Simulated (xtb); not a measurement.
# C4H12O3Sn (SnMe(OMe)3): GFN2-xTB

We compute a geometry optimisation of C4H12O3Sn (SnMe(OMe)3). 

Program for the calculation: xtb 6.7.1 later snapshot.

3 further runs of the same task are left out: 3 set aside as unsound or not needed.

### 1 The structure to begin with

The species is C4H12O3Sn (20 atoms), meant as a singlet with charge 0. As SMILES, `C[O][Sn]([CH3])([O]C)[O]C`. Geometry: a GFN2-xTB relaxation, a rough one for these elements and not checked as a minimum. This is one conformer, not always the lowest. The run starts from this shape.

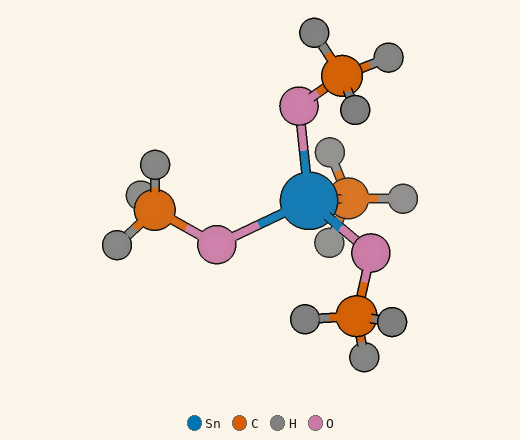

The structure, seen from a chosen angle (tin blue, carbon orange, hydrogen grey, oxygen pink).

### 2 A structure relaxation at GFN2-xTB

input.xyz

```xyz
20

Sn    -0.02426     0.02538     0.47409
C     -0.02192     0.05180     2.68280
H      0.91308    -0.38458     3.01543
H     -0.87102    -0.53240     3.01927
H     -0.10714     1.08520     2.99832
O      1.85459     0.22295    -0.26258
C      2.38732     1.38312    -0.84795
H      1.69271     1.85959    -1.54262
H      3.27327     1.06435    -1.40280
H      2.68316     2.11104    -0.08903
O     -1.14547     1.52284    -0.29453
C     -2.37439     1.36877    -0.95894
H     -2.36422     0.54375    -1.67355
H     -2.54392     2.30182    -1.50199
H     -3.19090     1.21300    -0.25058
O     -0.75988    -1.69429    -0.30364
C      0.01175    -2.80591    -0.68185
H      0.89868    -2.52436    -1.25210
H     -0.63192    -3.42080    -1.31529
H      0.32046    -3.39124     0.18755
```

Run with:

```sh
$ xtb input.xyz --gfn2 -c 0 -o vtight | tee out.txt
```

What it wrote:

```text
* xtb version 6.7.1
[...]
          :  # basis functions                  50          :
[...]
          :  # electrons                        50          :
[...]
          :  Hamiltonian                  GFN2-xTB          :
[...]
          :  net charge                          0          :
          :  unpaired electrons                  0          :
[...]
   *** convergence criteria satisfied after 15 iterations ***
[...]
   *** GEOMETRY OPTIMIZATION CONVERGED AFTER 18 ITERATIONS ***
[...]
   *** convergence criteria satisfied after 3 iterations ***
[...]
         ::                     SUMMARY                     ::
         :::::::::::::::::::::::::::::::::::::::::::::::::::::
         :: total energy             -28.926063748773 Eh    ::
         :: gradient norm              0.000135662653 Eh/a0 ::
         :: HOMO-LUMO gap              2.986548856998 eV    ::
         ::.................................................::
         :: SCC energy               -29.157399844988 Eh    ::
         :: -> isotropic ES            0.067331985450 Eh    ::
         :: -> anisotropic ES         -0.001610031876 Eh    ::
         :: -> anisotropic XC          0.005795762156 Eh    ::
         :: -> dispersion             -0.012404449457 Eh    ::
         :: repulsion energy           0.231336096215 Eh    ::
         :: add. restraining           0.000000000000 Eh    ::
         :: total charge              -0.000000000000 e     ::
         :::::::::::::::::::::::::::::::::::::::::::::::::::::
[...]
        25        2.0000           -0.4015953             -10.9280 (HOMO)
        26                         -0.2918417              -7.9414 (LUMO)
[...]
     #   Z          covCN         q      C6AA      α(0)
     1  50          3.339     0.491   322.849    33.491
     2   6          3.644    -0.144    23.661     6.992
     3   1          0.926     0.094     1.843     2.123
     4   1          0.926     0.094     1.844     2.124
     5   1          0.926     0.095     1.833     2.117
     6   8          1.615    -0.388    20.636     6.131
     7   6          3.680     0.051    19.929     6.394
     8   1          0.924     0.043     2.413     2.429
     9   1          0.924     0.054     2.267     2.354
    10   1          0.924     0.028     2.612     2.528
    11   8          1.615    -0.386    20.609     6.127
    12   6          3.681     0.050    19.941     6.395
    13   1          0.924     0.045     2.385     2.415
    14   1          0.924     0.055     2.265     2.353
[...]
     #   Z sym  total        # sym  WBO       # sym  WBO       # sym  WBO
 ---------------------------------------------------------------------------
     1  50      3.034 --    11      0.793    16      0.792     6      0.788
                             2      0.571
     2   6      3.950 --     3      0.960     4      0.959     5      0.959
                             1      0.571    16      0.159     6      0.158
                            11      0.156
     3   1      0.991 --     2      0.960
     4   1      0.991 --     2      0.959
     5   1      0.991 --     2      0.959
     6   8      2.184 --     7      1.007     1      0.788     2      0.158
     7   6      3.951 --     6      1.007    10      0.988     8      0.979
                             9      0.964
     8   1      0.998 --     7      0.979
     9   1      0.984 --     7      0.964
[...]
molecular dipole:
                 x           y           z       tot (Debye)
 q only:       -0.000       0.004       0.896
   full:        0.015      -0.012       0.775       1.970
molecular quadrupole (traceless):
[...]
          | TOTAL ENERGY              -28.926063748773 Eh   |
          | GRADIENT NORM               0.000135662653 Eh/α |
          | HOMO-LUMO GAP               2.986548856998 eV   |
           -------------------------------------------------
[...]
```

Standard error:

```text
normal termination of xtb
```

It also wrote xtbopt.xyz:

```text
20
 energy: -28.926063748773 gnorm: 0.000135662653 xtb: 6.7.1
Sn          -0.02064586364701        0.02055436714782        0.47296931123205
C           -0.02634780625452        0.06637084522147        2.68123380301194
H            0.92352670797739       -0.33021157761838        3.02120544401566
H           -0.85294181343221       -0.54767312075661        3.02001624942781
H           -0.15317115832901        1.09835492868508        2.98742425322265
O            1.85460700240974        0.21199871019312       -0.27061883081685
C            2.39520156277434        1.37860920145802       -0.83588671439667
H            1.70403267899851        1.87120475004646       -1.52225373611139
H            3.27910522957495        1.06331160808364       -1.39537635077572
H            2.69548201494510        2.09154973639800       -0.06478412976634
O           -1.13543757269776        1.51453597316182       -0.31113834746918
C           -2.37516590567387        1.36320406618361       -0.95568464283303
H           -2.38772716757934        0.51932134722581       -1.64769983606002
H           -2.53693841803431        2.28376891553492       -1.52152217350598
H           -3.18434840929900        1.23979514208662       -0.23270712672352
O           -0.76028734593278       -1.70618949911817       -0.28232699534464
C            0.00827823778001       -2.80710842250098       -0.69581224871849
H            0.86710058769502       -2.51330850635126       -1.30164403188254
H           -0.65451397877461       -3.42764047417619       -1.30352277105785
H            0.36017141749947       -3.39041799090469        0.15813887455212
```

Wall time 0.16 s (1 thread of Arm Neoverse V2, shared host).

Steps, from the record of the run:

```tsv
step	energy from the first frame kept (eV)
0	0.0000
1	0.0000
2	0.0000
3	0.0000
4	0.0000
5	-0.0001
6	-0.0001
7	-0.0001
8	-0.0001
9	-0.0001
10	-0.0001
11	-0.0001
12	-0.0001
13	-0.0001
14	-0.0001
15	-0.0001
16	-0.0001
17	-0.0001
```

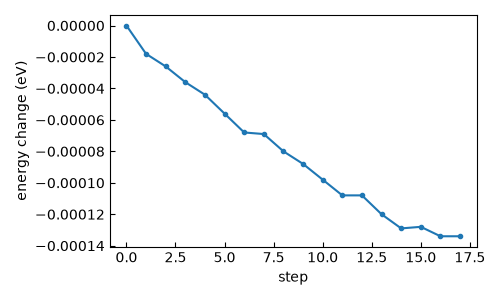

Energy along the run.

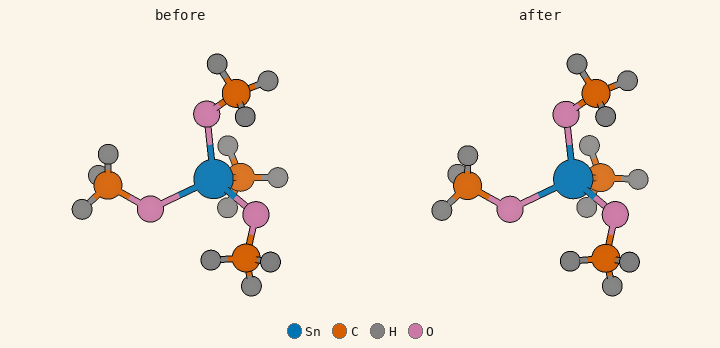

Before and after, at one scale.

After the run. Some bond lengths: Sn1–C2 2.209 Å, Sn1–O6 2.026 Å, O6–C7 1.405 Å, Sn1–O11 2.022 Å, O11–C12 1.405 Å, Sn1–O16 2.025 Å, O16–C17 1.405 Å, C2–H3 1.084 Å, C2–H4 1.084 Å, C2–H5 1.084 Å, C7–H8 1.092 Å, C7–H9 1.093 Å, C7–H10 1.092 Å, C12–H13 1.091 Å, C12–H14 1.093 Å, C12–H15 1.092 Å. Some angles: C2–Sn1–O6 111.5°, C2–Sn1–O11 111.8°, C2–Sn1–O16 112.9°, O6–Sn1–O11 107.3°, O6–Sn1–O16 106.4°, O11–Sn1–O16 106.5°, Sn1–O6–C7 125.6°, Sn1–O11–C12 125.8°, Sn1–O16–C17 125.3°, Sn1–C2–H3 107.7°.

### 3 Results

At GFN2-xTB:

| quantity | value |
| --- | --- |
| total energy at the end | -28.92606 Eh |
| dipole moment | 1.97 D |
| HOMO energy | -10.93 eV |
| LUMO energy | -7.94 eV |
| HOMO–LUMO gap | 2.99 eV |
| dispersion energy | -32.57 kJ/mol |
| mean polarisability (D4 model) | 106.3 bohr³ |

What this shows: At the final geometry: Some bond lengths: Sn1–C2 2.209 Å, Sn1–O6 2.026 Å, O6–C7 1.405 Å, Sn1–O11 2.022 Å, O11–C12 1.405 Å, Sn1–O16 2.025 Å, O16–C17 1.405 Å, C2–H3 1.084 Å, C2–H4 1.084 Å, C2–H5 1.084 Å, C7–H8 1.092 Å, C7–H9 1.093 Å, C7–H10 1.092 Å, C12–H13 1.091 Å, C12–H14 1.093 Å, C12–H15 1.092 Å. Some angles: C2–Sn1–O6 111.5°, C2–Sn1–O11 111.8°, C2–Sn1–O16 112.9°, O6–Sn1–O11 107.3°, O6–Sn1–O16 106.4°, O11–Sn1–O16 106.5°, Sn1–O6–C7 125.6°, Sn1–O11–C12 125.8°, Sn1–O16–C17 125.3°, Sn1–C2–H3 107.7°. The optimisation took 18 steps and changed the energy by -0.000 eV.
